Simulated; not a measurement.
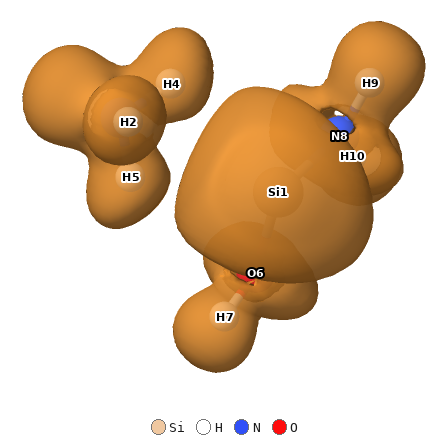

The picture shows: H₃NOSi···NH₃. Isosurface of the electron localisation function at 0.75 (orange), seen across its widest extent. Core shells and regions of very low density are left out.

Not at a stationary point (largest force 0.6 eV/Å).

Method: RKS revPBE-D4/6-31G* in the program.

The calculation's input:

```
crystal:
  periodic: [false, false, false]
  atoms:
    - { symbol: Si, position_ang: [0.0, 0.0, 0.0] }
    - { symbol: H, position_ang: [0.8198, 0.0, 1.4434] }
    - { symbol: "N", position_ang: [1.9526, 0.0, 0.5176] }
    - { symbol: H, position_ang: [2.4509, -0.918, 0.3369] }
    - { symbol: H, position_ang: [2.4539, 0.918, 0.3453] }
    - { symbol: O, position_ang: [-0.7913, 1.3709, -0.5594] }
    - { symbol: H, position_ang: [-1.7491, 1.1401, -0.7818] }
    - { symbol: "N", position_ang: [-0.8572, -1.4851, -0.6061] }
    - { symbol: H, position_ang: [-1.3922, -2.1014, 0.0704] }
    - { symbol: H, position_ang: [-0.8219, -1.7344, -1.6357] }
basis:
  gaussian: { orbitals: "6-31G*" }
hamiltonian:
  xc: revpbe
  dispersion: d4
relax:
  f_tol: 0.15
  max_steps: 25
  restrain:
    - { distance: [1, 2], at: 1.06, k: 30.0 }
    - { distance: [0, 1], at: 2.66, k: 30.0 }
    - { distance: [0, 2], at: 3.02, k: 30.0 }
output:
  orbitals: {}
```

Run with:

```sh
dft run input.yaml --threads 1 --pin off --max-ram 2048MiB --backend cpu --events-out ev --progress --plain --runs-dir out
```

The fields are those of the run's last geometry, not of the input's.

**Describe the localisation domains.**

At this value the surface marks out one lobe on Si, pointing away from the bonds (lone pairs), two joined regions spread over several atoms (H, N), in which their bonds and any lone pairs are merged and one joined region spread over several atoms (H, O), in which their bonds and any lone pairs are merged.

Values along some short contacts:
Si1···N3 (3.02 Å): the ELF is about 0.15 at the midpoint. Si–O (1.72 Å): the ELF peaks at about 0.85 between the atoms; a polar covalent bond.

Cost: the revPBE-D4/6-31G* relaxation behind this (10 atoms in its input) needed 49 s of wall time on one thread of Arm Neoverse V2, with a peak memory of 0.12 GiB. The host was shared, so the time is rough. The program was a development build.
